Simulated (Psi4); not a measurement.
**Run report: GeH$_{2}$Cl$_{2}$O, single-point calculation (part 1 of 2)**

System: GeH$_{2}$Cl$_{2}$O.
Method: PBE0/def2-TZVP, UKS, dispersion D4 (Psi4 1.11).

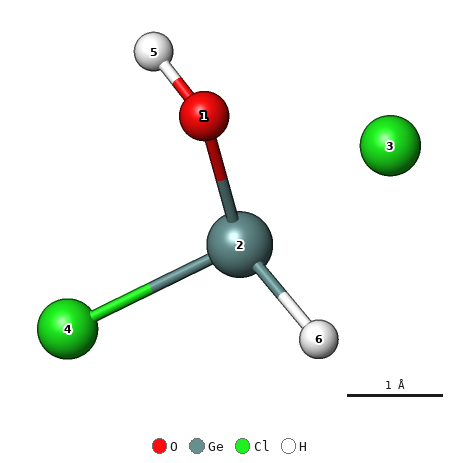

*The input geometry (ball-and-stick view, seen at a tilt; atoms are numbered from 1 in the order of the input). Sticks mark near contacts.*

Results in brief

| quantity | value |
| --- | --- |
| outcome | converged |
| total energy | −3073.271316 hartree |
| dispersion energy | −0.004434 hartree |
| basis functions | 165 |
| HOMO | −7.66 eV |
| LUMO | −4.44 eV |
| dipole moment | 5.10 D |
| hardware | 1 thread of AMD EPYC (Zen 3), 32 GiB of memory available, shared host |
| wall time | 35 s |
| peak memory | 0.76 GiB |

Input file (calc.py)
```python
import psi4

psi4.set_memory(1600000000)
psi4.set_num_threads(1)
psi4.core.set_output_file('run.log', False)

molecule = psi4.geometry("""
0 1
O     -2.20705460     3.11406078    -1.20110804
Ge    -2.02639679     0.39323311     0.67557898
Cl     3.68213135    -1.63007776     0.79689751
Cl    -4.26950170    -2.53924389    -0.96149076
H     -1.66394732     2.85138885    -2.91471168
H     -2.94971697     1.06162924     3.31514843
units au
symmetry c1
""")

psi4.set_options({
    'basis': 'def2-TZVP',
    'reference': 'uks',
    'guess_mix': True,
})

psi4.set_options({'reference': 'uhf', 'stability_analysis': 'follow', 'max_attempts': 5})
psi4.energy('scf')
psi4.set_options({'reference': 'uks', 'stability_analysis': 'none', 'guess': 'read', 'guess_mix': False})

e = psi4.energy('pbe0-d4')
print(f'pbe0-d4 energy: {e:.10f} Eh')
```

Run as:
```bash
python calc.py
```

The program's output
```
=> Loading Basis Set <=

    Name: DEF2-TZVP
    Role: ORBITAL
    Keyword: BASIS

         ---------------------------------------------------------
                                   SCF
                              UHF Reference
                        1 Threads,   1525 MiB Core
         ---------------------------------------------------------

  ==> Geometry <==

    Molecular point group: c1
    Full point group: C1

    Geometry (in Bohr), charge = 0, multiplicity = 1:

       Center              X                  Y                   Z               Mass
    ------------   -----------------  -----------------  -----------------  -----------------
         O           -0.907953851448     3.503111134532    -1.357875773107    15.994914619570
         GE          -0.727296041448     0.782283464532     0.518811246893    73.921177761000
         CL           4.981232098552    -1.241027405468     0.640129776893    34.968852682000
         CL          -2.970400951448    -2.150193535468    -1.118258493107    34.968852682000
         H           -0.364846571448     3.240439204532    -3.071479413107     1.007825032230
         H           -1.650616221448     1.450679594532     3.158380696893     1.007825032230

  Running in c1 symmetry.

  Rotational constants: A =      0.11007  B =      0.04405  C =      0.03454 [cm^-1]
  Rotational constants: A =   3299.73418  B =   1320.69319  C =   1035.51774 [MHz]
  Nuclear repulsion =  411.733474974677222

  Charge       = 0
  Multiplicity = 1
  Electrons    = 76
  Nalpha       = 38
  Nbeta        = 38

  ==> Algorithm <==

  SCF Algorithm Type is DF.
  DIIS enabled.
  MOM disabled.
  Fractional occupation disabled.
  Guess Type is SAD.
  Energy threshold   = 1.00e-06
  Density threshold  = 1.00e-06
  Integral threshold = 1.00e-12

  ==> Primary Basis <==

  Basis Set: DEF2-TZVP
    Blend: DEF2-TZVP
    Number of shells: 61
    Number of basis functions: 165
    Number of Cartesian functions: 187
    Spherical Harmonics?: true
    Max angular momentum: 3

   => Loading Basis Set <=

    Name: (DEF2-TZVP AUX)
    Role: JKFIT
    Keyword: DF_BASIS_SCF

  ==> Integral Setup <==

  DFHelper Memory: AOs need 0.126 GiB; user supplied 1.118 GiB.
  SCF_SUBTYPE=INCORE selected. In-core MEM_DF algorithm will be used.
  Using in-core AOs.

  ==> MemDFJK: Density-Fitted J/K Matrices <==

    J tasked:                   Yes
    K tasked:                   Yes
    wK tasked:                   No
    Memory [MiB]:              1144
    Algorithm:                 Core
    Schwarz Cutoff:           1E-12
    Mask sparsity (%):       9.5280
    Fitting Condition:        1E-10

   => Auxiliary Basis Set <=

  Basis Set: (DEF2-TZVP AUX)
    Blend: DEF2-UNIVERSAL-JKFIT
    Number of shells: 173
    Number of basis functions: 635
    Number of Cartesian functions: 814
    Spherical Harmonics?: true
    Max angular momentum: 5

  Minimum eigenvalue in the overlap matrix is 3.7975429842E-03.
  Reciprocal condition number of the overlap matrix is 7.3194273057E-04.
    Using symmetric orthogonalization.

  ==> Pre-Iterations <==

  SCF Guess: Superposition of Atomic Densities via on-the-fly atomic UHF (no occupation information).

   -------------------------
    Irrep   Nso     Nmo
   -------------------------
     A        165     165
   -------------------------
    Total     165     165
   -------------------------

  ==> Iterations <==

                           Total Energy        Delta E     RMS |[F,P]|

   @DF-UHF iter SAD: -3065.75173809301668   -3.06575e+03   0.00000e+00
  Mixing beta HOMO/LUMO orbitals (38,39)
   @DF-UHF iter   1: -3069.35251492968064   -3.60078e+00   1.59267e-02 DIIS/ADIIS
   @DF-UHF iter   2: -3069.72277799337280   -3.70263e-01   1.32948e-02 DIIS/ADIIS
   @DF-UHF iter   3: -3070.20070423390780   -4.77926e-01   8.52918e-03 DIIS/ADIIS
   @DF-UHF iter   4: -3070.46761859926073   -2.66914e-01   4.70217e-04 DIIS/ADIIS
   @DF-UHF iter   5: -3070.47381160885971   -6.19301e-03   2.15614e-04 DIIS/ADIIS
   @DF-UHF iter   6: -3070.47472234908810   -9.10740e-04   6.84845e-05 DIIS
   @DF-UHF iter   7: -3070.47493682645018   -2.14477e-04   3.15902e-05 DIIS
   @DF-UHF iter   8: -3070.47498421465934   -4.73882e-05   1.89005e-05 DIIS
   @DF-UHF iter   9: -3070.47501031547790   -2.61008e-05   1.16229e-05 DIIS
   @DF-UHF iter  10: -3070.47503110069101   -2.07852e-05   8.21914e-06 DIIS
   @DF-UHF iter  11: -3070.47504505307597   -1.39524e-05   5.69559e-06 DIIS
   @DF-UHF iter  12: -3070.47505252649717   -7.47342e-06   4.18565e-06 DIIS
   @DF-UHF iter  13: -3070.47505713165219   -4.60516e-06   3.11430e-06 DIIS
   @DF-UHF iter  14: -3070.47506071865519   -3.58700e-06   2.09305e-06 DIIS
   @DF-UHF iter  15: -3070.47506210469055   -1.38604e-06   1.42583e-06 DIIS
   @DF-UHF iter  16: -3070.47506282101040   -7.16320e-07   8.14011e-07 DIIS
  Energy and wave function converged.

    Wavefunction stable under totally symmetric rotations.
    Lowest totally symmetric eigenvalue: 0.031665
    Lowest UHF->UHF stability eigenvalues:
       A 0.031665

    Stability analysis over.

  ==> Post-Iterations <==

   @Spin Contamination Metric:   6.348328451E-01
   @S^2 Expected:                0.000000000E+00
   @S^2 Observed:                6.348328451E-01
   @S   Expected:                0.000000000E+00
   @S   Observed:                0.000000000E+00

    Orbital Energies [Eh]
    ---------------------

    Alpha Occupied:

       1A   -405.324835     2A   -104.850861     3A   -104.849743
       4A    -52.228710     5A    -46.317210     6A    -46.316381
       7A    -46.316082     8A    -20.596009     9A    -10.579716
      10A    -10.573994    11A     -8.055939    12A     -8.046148
      13A     -8.045365    14A     -8.044115    15A     -8.036676
      16A     -8.036662    17A     -7.272417    18A     -5.250087
      19A     -5.248210    20A     -5.246176    21A     -1.729571
      22A     -1.725805    23A     -1.722772    24A     -1.721203
      25A     -1.720085    26A     -1.354766    27A     -1.107413
      28A     -1.091213    29A     -0.763713    30A     -0.650250
      31A     -0.575531    32A     -0.555900    33A     -0.528754
      34A     -0.518473    35A     -0.487888    36A     -0.483130
      37A     -0.467893    38A     -0.467117

    Alpha Virtual:

      39A      0.013018    40A      0.113313    41A      0.130973
      42A      0.167074    43A      0.190474    44A      0.276178
      45A      0.323472    46A      0.327891    47A      0.335184
      48A      0.364176    49A      0.388508    50A      0.432171
      51A      0.463702    52A      0.470190    53A      0.498072
      54A      0.510174    55A      0.520979    56A      0.531395
      57A      0.540374    58A      0.549816    59A      0.579542
      60A      0.600601    61A      0.614797    62A      0.632864
      63A      0.642934    64A      0.644910    65A      0.649390
      66A      0.653202    67A      0.684006    68A      0.717470
      69A      0.724544    70A      0.760161    71A      0.779409
      72A      0.819476    73A      0.836734    74A      0.979025
      75A      1.009789    76A      1.082853    77A      1.094839
      78A      1.140316    79A      1.171529    80A      1.196153
      81A      1.222821    82A      1.271014    83A      1.299356
      84A      1.348407    85A      1.384527    86A      1.411434
      87A      1.461811    88A      1.573433    89A      1.605618
      90A      1.787285    91A      1.938897    92A      2.029312
      93A      2.069677    94A      2.087355    95A      2.093853
      96A      2.095856    97A      2.099502    98A      2.107328
      99A      2.125529   100A      2.137054   101A      2.173193
     102A      2.188656   103A      2.216937   104A      2.225881
     105A      2.261013   106A      2.371881   107A      2.385696
     108A      2.391018   109A      2.391557   110A      2.393229
     111A      2.394030   112A      2.397146   113A      2.399416
     114A      2.422997   115A      2.423002   116A      2.437115
     117A      2.463353   118A      2.481785   119A      2.515822
     120A      2.526411   121A      2.539310   122A      2.543107
     123A      2.546073   124A      2.555084   125A      2.573536
     126A      2.638488   127A      2.692768   128A      2.755805
     129A      2.814355   130A      2.918736   131A      2.947099
     132A      2.989055   133A      3.085540   134A      3.103481
     135A      3.136314   136A      3.194854   137A      3.223797
     138A      3.327455   139A      3.750925   140A      4.162752
     141A      4.330278   142A      4.922965   143A      5.248518
     144A      5.552972   145A      5.573159   146A      5.641082
     147A      5.659796   148A      5.826621   149A      5.904270
     150A      6.227208   151A      6.665769   152A      6.853690
     153A      7.015845   154A      7.027493   155A      7.406018
     156A      7.472647   157A     11.447640   158A     11.453953
     159A     11.456890   160A     11.480505   161A     11.482266
     162A     11.757897   163A     24.881753   164A     25.738997
     165A     45.092633

    Beta Occupied:

       1A   -405.326392     2A   -104.851864     3A   -104.839797
       4A    -52.229806     5A    -46.319386     6A    -46.317221
       7A    -46.316375     8A    -20.599620     9A    -10.580705
      10A    -10.564967    11A     -8.048480    12A     -8.046110
      13A     -8.045874    14A     -8.031358    15A     -8.031356
      16A     -8.015706    17A     -7.276249    18A     -5.255264
      19A     -5.250181    20A     -5.248206    21A     -1.730879
      22A     -1.728194    23A     -1.725404    24A     -1.722474
      25A     -1.721517    26A     -1.365261    27A     -1.114973
      28A     -0.999463    29A     -0.779823    30A     -0.667798
      31A     -0.590929    32A     -0.575295    33A     -0.535789
      34A     -0.497292    35A     -0.486746    36A     -0.451219
      37A     -0.450725    38A     -0.364487

    Beta Virtual:

      39A     -0.028834    40A      0.103228    41A      0.118721
      42A      0.158564    43A      0.174377    44A      0.264871
      45A      0.309755    46A      0.316592    47A      0.328459
      48A      0.358051    49A      0.386078    50A      0.427668
      51A      0.449553    52A      0.468192    53A      0.496867
      54A      0.516157    55A      0.520747    56A      0.541327
      57A      0.544341    58A      0.565525    59A      0.581977
      60A      0.613031    61A      0.631198    62A      0.642785
      63A      0.652109    64A      0.655794    65A      0.664071
      66A      0.690304    67A      0.693496    68A      0.719112
      69A      0.736547    70A      0.760240    71A      0.778671
      72A      0.815957    73A      0.837650    74A      0.977388
      75A      1.012921    76A      1.074062    77A      1.084882
      78A      1.115432    79A      1.166515    80A      1.175055
      81A      1.211888    82A      1.260209    83A      1.293989
      84A      1.338221    85A      1.374096    86A      1.403687
      87A      1.453986    88A      1.565356    89A      1.602265
      90A      1.784800    91A      1.937143    92A      2.024288
      93A      2.065041    94A      2.092150    95A      2.097493
      96A      2.102639    97A      2.113430    98A      2.116954
      99A      2.129856   100A      2.136082   101A      2.173228
     102A      2.202387   103A      2.222635   104A      2.231680
     105A      2.258071   106A      2.375906   107A      2.390299
     108A      2.393938   109A      2.416003   110A      2.421269
     111A      2.422138   112A      2.423852   113A      2.423869
     114A      2.426564   115A      2.432075   116A      2.446370
     117A      2.462367   118A      2.480721   119A      2.514160
     120A      2.530066   121A      2.542029   122A      2.544849
     123A      2.556249   124A      2.566436   125A      2.607733
     126A      2.634261   127A      2.688277   128A      2.750851
     129A      2.808635   130A      2.911315   131A      2.941670
     132A      2.982917   133A      3.079682   134A      3.099015
     135A      3.132075   136A      3.188707   137A      3.218475
     138A      3.323587   139A      3.746344   140A      4.161206
     141A      4.311517   142A      4.920874   143A      5.246304
     144A      5.549867   145A      5.569865   146A      5.637676
     147A      5.656072   148A      5.824760   149A      5.901637
     150A      6.223312   151A      6.662465   152A      6.848333
     153A      7.010148   154A      7.020811   155A      7.401642
     156A      7.469837   157A     11.454688   158A     11.459720
     159A     11.473423   160A     11.480599   161A     11.496182
     162A     11.756000   163A     24.894088   164A     25.737689
     165A     45.090700

    Final Occupation by Irrep:
              A
    DOCC [    38 ]
    SOCC [     0 ]
    NA   [    38 ]
    NB   [    38 ]

  @DF-UHF Final Energy: -3070.47506282101040

   => Energetics <=

    Nuclear Repulsion Energy =            411.7334749746772218
    One-Electron Energy =               -5090.8078994690204127
    Two-Electron Energy =                1608.5993616733330782
    Total Energy =                      -3070.4750628210103969

  UHF NO Occupations:
  HONO-2 :   36  A 1.9990428
  HONO-1 :   37  A 1.9974151
  HONO-0 :   38  A 1.6121839
  LUNO+0 :   39  A 0.3878161
  LUNO+1 :   40  A 0.0025849
  LUNO+2 :   41  A 0.0009572
  LUNO+3 :   42  A 0.0004205

Computation Completed

Properties will be evaluated at   0.000000,   0.000000,   0.000000 [a0]

Properties computed using the SCF density matrix

 Multipole Moments:

 ------------------------------------------------------------------------------------
     Multipole            Electronic (a.u.)      Nuclear  (a.u.)        Total (a.u.)
 ------------------------------------------------------------------------------------

 L = 1.  Multiply by 2.5417464519 to convert [e a0] to [Debye]
 Dipole X            :         -2.1269558            1.6315626           -0.4953932
 Dipole Y            :          0.2504146            0.0983227            0.3487373
 Dipole Z            :          2.2513768           -2.3023332           -0.0509564
 Magnitude           :                                                    0.6079710

 ------------------------------------------------------------------------------------

	total time  =         17 seconds =       0.28 minutes

   => Loading Basis Set <=

    Name: DEF2-TZVP
    Role: ORBITAL
    Keyword: BASIS

   => PBE0-D4(BJ,EEQ)ATM: Empirical Dispersion <=

        a1 =       0.400856
        a2 =       5.029288
       alp =      16.000000
        s6 =       1.000000
        s8 =       1.200655
        s9 =       1.000000
        ga =       3.000000
        gc =       2.000000
        wf =       6.000000
```
